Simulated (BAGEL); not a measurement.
**C2H7B (SMILES BCC): B3LYP/6-31G(d) (density fitting with qzvpp-jkfit, spherical functions)**

What is the energy change on altering one bond length of C2H7B at B3LYP/6-31G* (density fitting with qzvpp-jkfit, spherical functions)? 

The results are computed with BAGEL 1.2.2.

1 further run of the same task is left out (set aside as unsound or not needed).

## Step 1: The structure to begin with

C2H7B: 10 atoms, total charge 0, spin state singlet. SMILES: `BCC`. The shape is that of a PBE0-D4/def2-TZVP optimisation.

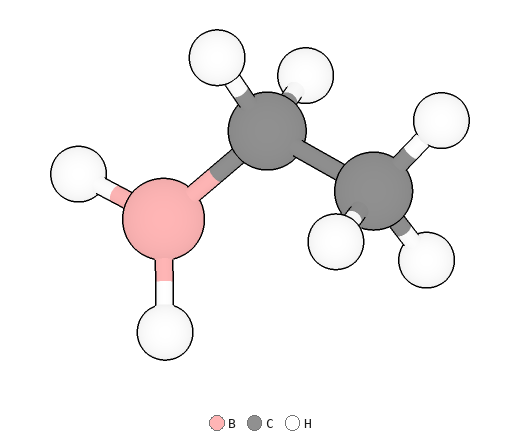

Viewed from a chosen angle; boron pink, carbon grey, hydrogen white.

## Step 2: A single-point energy at B3LYP/6-31G(d) (density fitting with qzvpp-jkfit, spherical functions)

dft.json

```json
{ "bagel": [

{
  "title": "molecule",
  "basis": "6-31gs.json",
  "df_basis": "qzvpp-jkfit",
  "angstrom": true,
  "geometry": [
    { "atom": "B", "xyz": [      -0.923200,       0.854800,      -0.729500 ] },
    { "atom": "C", "xyz": [       0.421700,       0.293700,      -0.199000 ] },
    { "atom": "C", "xyz": [       0.384700,      -0.913600,       0.727600 ] },
    { "atom": "H", "xyz": [      -1.979600,       0.366600,      -0.436300 ] },
    { "atom": "H", "xyz": [      -0.919600,       1.807100,      -1.458300 ] },
    { "atom": "H", "xyz": [       0.950700,       1.138100,       0.271400 ] },
    { "atom": "H", "xyz": [       1.046800,       0.094100,      -1.084500 ] },
    { "atom": "H", "xyz": [       1.384300,      -1.226700,       1.039300 ] },
    { "atom": "H", "xyz": [      -0.190300,      -0.697600,       1.631400 ] },
    { "atom": "H", "xyz": [      -0.092300,      -1.767800,       0.240900 ] }
  ]
},

{ "title": "ks", "xc_func": "b3lyp" },

{ "title": "print", "file": "orbitals.molden", "orbitals": true }

]}
```

The basis set 6-31G* is read from a file made from the Basis Set Exchange's data (not shown).

Started as:

```
$ BAGEL_NUM_THREADS=1 BAGEL dft.json > dft.out
```

Log:

```text
* using 1 threads per process

  ===============================================================
  ===============================================================

  *** Geometry ***

  { "atom" : "B", "xyz" : [     -1.744595,      1.615338,     -1.378555 ] },
  { "atom" : "C", "xyz" : [      0.796898,      0.555013,     -0.376055 ] },
  { "atom" : "C", "xyz" : [      0.726978,     -1.726454,      1.374965 ] },
  { "atom" : "H", "xyz" : [     -3.740902,      0.692774,     -0.824488 ] },
  { "atom" : "H", "xyz" : [     -1.737792,      3.414924,     -2.755788 ] },
  { "atom" : "H", "xyz" : [      1.796563,      2.150697,      0.512872 ] },
  { "atom" : "H", "xyz" : [      1.978165,      0.177823,     -2.049408 ] },
  { "atom" : "H", "xyz" : [      2.615948,     -2.318127,      1.963992 ] },
  { "atom" : "H", "xyz" : [     -0.359615,     -1.318273,      3.082899 ] },
  { "atom" : "H", "xyz" : [     -0.174422,     -3.340658,      0.455235 ] },

  Number of auxiliary basis functions:      351

  Since a DF basis is specified, we compute 2- and 3-index integrals:
    o Being stored without compression. Storage requirement is 0.009 GB

  Number of basis functions:       56
  Number of electrons      :       24

    * METHOD: MOLECULE                             0.10

  *** Kohn-Sham DFT ***

    * Removing 18302 points whose weight is below 1.00e-10
    * Grid points: 130758

  === Nuclear Repulsion ===
    68.8192872393

       - DIIS with orbital gradients will be used.

  === KS iteration (b3lyp / 6-31gs.json) ===
      0        -83.09971565          0.16369596           0.22
      1        -75.99396173          0.17608901           0.21
      2        -84.82995953          0.18979030           0.21
      3       -100.19899779          0.07207173           0.21
      4       -103.18655797          0.08232337           0.21
      5       -105.21781787          0.01081336           0.21
      6       -105.24604936          0.00640974           0.21
      7       -105.25312952          0.00301046           0.21
      8       -105.25535370          0.00107647           0.21
      9       -105.25567533          0.00013187           0.21
     10       -105.25567898          0.00004669           0.21
     11       -105.25567950          0.00001587           0.21
     12       -105.25567956          0.00000128           0.21
     13       -105.25567956          0.00000042           0.21
     14       -105.25567956          0.00000021           0.21
     15       -105.25567956          0.00000004           0.21
     16       -105.25567956          0.00000001           0.21
     17       -105.25567956          0.00000001           0.21
    * SCF iteration converged.

    * Permanent dipole moment:
           (   -0.255569,     0.059407,    -0.063986) a.u.

    * METHOD: KS                                   4.45

    * METHOD: PRINT                                0.01

  ===============================================================
```

It took 4.8 s on 1 thread of Arm Neoverse V1, shared host; peak memory 0.33 GiB.

## Step 3: The distorted shape

input.json

```json
{ "bagel" : [

{
  "title" : "molecule",
  "basis" : "6-31gs.json",
  "df_basis" : "qzvpp-jkfit",
  "angstrom" : true,
  "geometry" : [
    { "atom" : "B", "xyz" : [      -1.016991,       0.884748,      -0.596639 ] },
    { "atom" : "C", "xyz" : [       0.327909,       0.323648,      -0.066139 ] },
    { "atom" : "C", "xyz" : [       0.290909,      -0.883652,       0.860461 ] },
    { "atom" : "H", "xyz" : [      -2.073391,       0.396548,      -0.303439 ] },
    { "atom" : "H", "xyz" : [      -1.013391,       1.837048,      -1.325439 ] },
    { "atom" : "H", "xyz" : [       0.856909,       1.168048,       0.404261 ] },
    { "atom" : "H", "xyz" : [       1.046800,       0.094100,      -1.084500 ] },
    { "atom" : "H", "xyz" : [       1.290509,      -1.196752,       1.172161 ] },
    { "atom" : "H", "xyz" : [      -0.284091,      -0.667652,       1.764261 ] },
    { "atom" : "H", "xyz" : [      -0.186091,      -1.737852,       0.373761 ] }
  ]
},

{ "title" : "ks", "xc_func" : "b3lyp" },

{ "title" : "print", "file" : "orbitals.molden", "orbitals" : true }

]}
```

The basis set 6-31G* is read from a file made from the Basis Set Exchange's data (not shown).

Started as:

```
$ BAGEL_NUM_THREADS=1 BAGEL input.json > input.out
```

Log:

```text
* using 1 threads per process

  ===============================================================
  ===============================================================

  *** Geometry ***

  { "atom" : "B", "xyz" : [     -1.921834,      1.671931,     -1.127484 ] },
  { "atom" : "C", "xyz" : [      0.619658,      0.611606,     -0.124985 ] },
  { "atom" : "C", "xyz" : [      0.549738,     -1.669860,      1.626036 ] },
  { "atom" : "H", "xyz" : [     -3.918141,      0.749367,     -0.573417 ] },
  { "atom" : "H", "xyz" : [     -1.915031,      3.471518,     -2.504717 ] },
  { "atom" : "H", "xyz" : [      1.619323,      2.207291,      0.763943 ] },
  { "atom" : "H", "xyz" : [      1.978165,      0.177823,     -2.049408 ] },
  { "atom" : "H", "xyz" : [      2.438709,     -2.261534,      2.215063 ] },
  { "atom" : "H", "xyz" : [     -0.536854,     -1.261679,      3.333970 ] },
  { "atom" : "H", "xyz" : [     -0.351661,     -3.284064,      0.706306 ] },

  Number of auxiliary basis functions:      351

  Since a DF basis is specified, we compute 2- and 3-index integrals:
    o Being stored without compression. Storage requirement is 0.009 GB

  Number of basis functions:       56
  Number of electrons      :       24

    * METHOD: MOLECULE                             0.10

  *** Kohn-Sham DFT ***

    * Removing 18070 points whose weight is below 1.00e-10
    * Grid points: 130990

  === Nuclear Repulsion ===
    68.2398336879

       - DIIS with orbital gradients will be used.

  === KS iteration (b3lyp / 6-31gs.json) ===
      0        -82.90007973          0.16219579           0.22
      1        -77.98096619          0.15897012           0.21
      2        -84.65595320          0.18876212           0.21
      3        -99.59387358          0.07434344           0.21
      4       -103.21652471          0.06974707           0.21
      5       -105.19019985          0.01505743           0.22
      6       -105.23089646          0.00777330           0.21
      7       -105.24321232          0.00245600           0.21
      8       -105.24450624          0.00101168           0.21
      9       -105.24477946          0.00013271           0.22
     10       -105.24478349          0.00003631           0.21
     11       -105.24478376          0.00000728           0.21
     12       -105.24478377          0.00000319           0.21
     13       -105.24478377          0.00000064           0.21
     14       -105.24478377          0.00000009           0.21
     15       -105.24478377          0.00000005           0.21
     16       -105.24478377          0.00000001           0.21
    * SCF iteration converged.

    * Permanent dipole moment:
           (   -0.234825,     0.066417,    -0.117877) a.u.

    * METHOD: KS                                   4.27

    * METHOD: PRINT                                0.01

  ===============================================================
```

Wall time 4.8 s (1 thread of Arm Neoverse V1, shared host); peak memory 0.33 GiB.

## Step 4: Results

At B3LYP/6-31G* (density fitting with qzvpp-jkfit, spherical functions):

```
                                                         quantity          value
                                        first shape: total energy  -105.25568 Eh
                                       first shape: dipole moment         0.69 D
                                         first shape: HOMO energy       -8.40 eV
                                         first shape: LUMO energy       -1.06 eV
                                       first shape: HOMO–LUMO gap        7.34 eV
                                    distorted shape: total energy  -105.24478 Eh
                                   distorted shape: dipole moment         0.69 D
                                     distorted shape: HOMO energy       -8.37 eV
                                     distorted shape: LUMO energy       -1.11 eV
                                   distorted shape: HOMO–LUMO gap        7.27 eV
energy change with the C2–H7 bond stretched from 1.102 to 1.267 Å       0.296 eV
```

**Reading.** With the C2–H7 bond stretched from 1.102 to 1.267 Å the energy rises by 0.30 eV (6.8 kcal/mol). The first shape isn't relaxed at this level, so the change isn't measured from a minimum.
